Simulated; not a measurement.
# ClH₃MoN₂O (SMILES [NH]=[Mo](=[NH])([OH])[Cl]): what the fields show

```yaml
atoms:
  - { symbol: N, position_ang: [-1.0652, 0.8036, 0.6623] }
  - { symbol: Mo, position_ang: [0.0700, 0.0171, -0.3621] }
  - { symbol: N, position_ang: [1.6393, 0.0958, 0.3307] }
  - { symbol: O, position_ang: [-0.3962, -1.7997, -0.5170] }
  - { symbol: Cl, position_ang: [0.1086, 1.1362, -2.3497] }
  - { symbol: H, position_ang: [-1.3010, 1.3603, 1.4736] }
  - { symbol: H, position_ang: [2.3263, 0.4068, 1.0039] }
  - { symbol: H, position_ang: [-1.2896, -2.0771, -0.2975] }
```

Geometry: PBE0-D4/def2-TZVP; core potentials replace the inner electrons of Mo.

Level of theory: RKS PBE0-D4/def2-TZVPP.

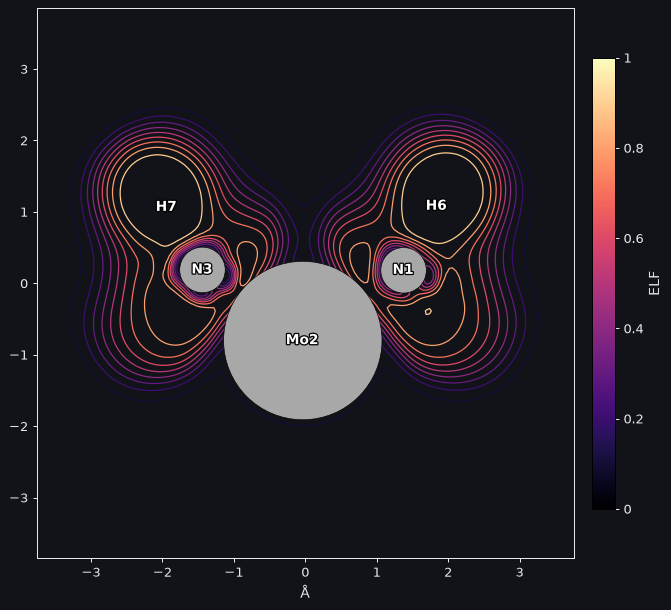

Figure 1. ELF on the plane of atoms N1, Mo2 and N3. Grey discs cover the atomic cores.

Read the bonding off the picture.

- The section cuts through N, Mo and H sites.
- Mo–N (1.72 Å): the ELF peaks at about 0.75 in the valence shell of N, 0.6 Å from its nucleus, and is about 0.35 at the midpoint.
- N–H (1.01 Å): the ELF climbs to about 1 towards the hydrogen, as it does in any bond to H: an ordinary covalent bond to hydrogen.

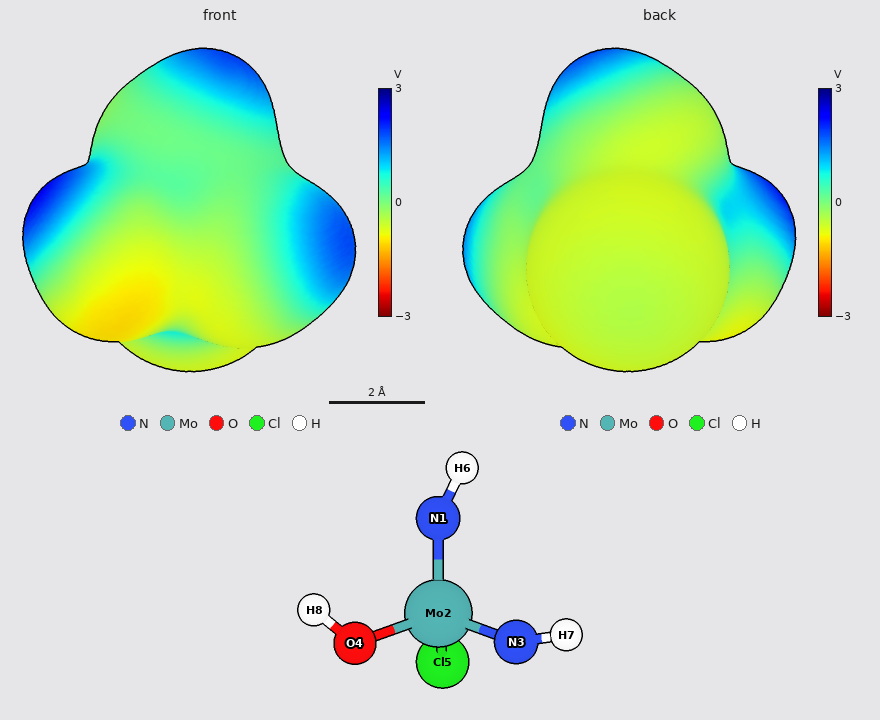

Figure 2. The electrostatic potential painted on the density surface at 0.001 e/bohr³, seen from the front and from behind; red is negative and blue positive. The bare structure is drawn below in the same view.

Which sites attract a positive test charge, and which a negative one?

A positive charge is drawn to the negative regions and a negative charge to the positive ones. The most negative region (about −1.0 V) lies over O4, the most positive (about +2.2 V) over H8. O4 is a likely acceptor of a hydrogen bond.

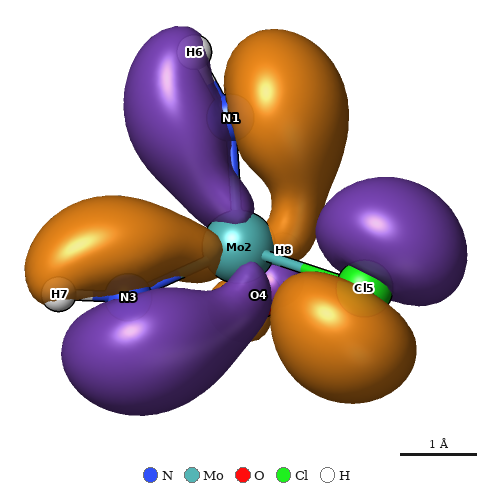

Figure 3. The HOMO at ±0.08 Å⁻³ᐟ² (orange and purple are the two phases), seen at an oblique angle.

What is the character of this orbital?

By Hirshfeld shares it lies mainly on N3 (about 30 %), N1 (about 30 %), Cl5 (about 25 %) and Mo2 (about 10 %); largely a combination of lone pairs on N3, N1 and Cl5. Its energy is −8.09 eV.

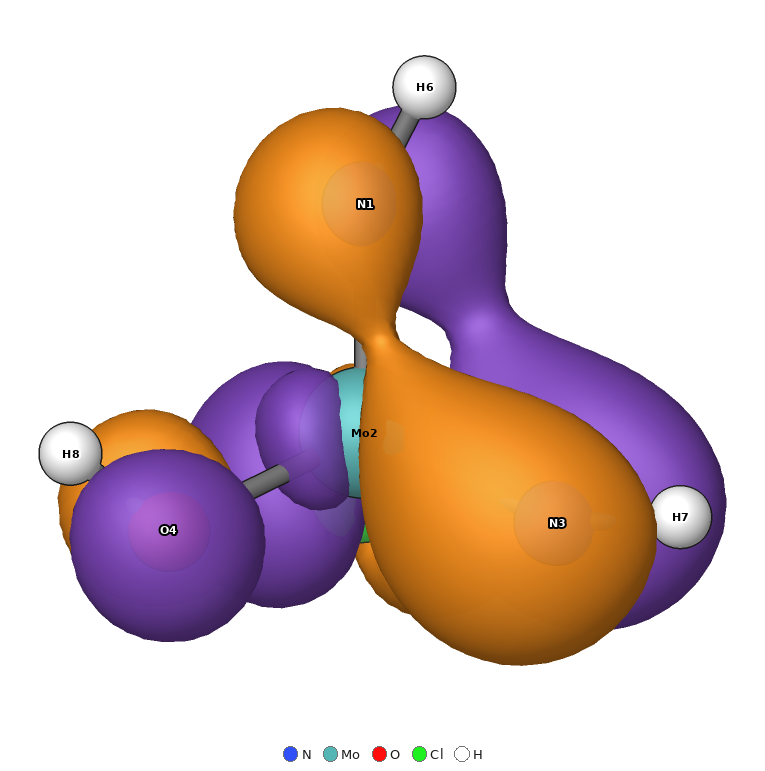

Figure 4. The HOMO−1 at ±0.1 Å⁻³ᐟ² (orange and purple are the two phases), seen across its widest extent.

Describe this orbital and give its energy.

Its weight (Hirshfeld) is mainly on N3 (about 40 %), Cl5 (about 20 %), Mo2 (about 15 %), O4 (about 15 %) and N1 (about 10 %); largely a combination of lone pairs on N3, Cl5, O4 and N1. Its energy is −8.29 eV.

Cost: a run of the PBE0-D4/def2-TZVPP single point behind this (8 atoms in its input) took 2.6 s on 4 threads of Arm Neoverse V2. The command was `dft run in.yaml --threads 4 --pin off --events-out ev --progress --plain --max-ram 10444MiB`. The host was shared, so the time is rough. The program was a development build.
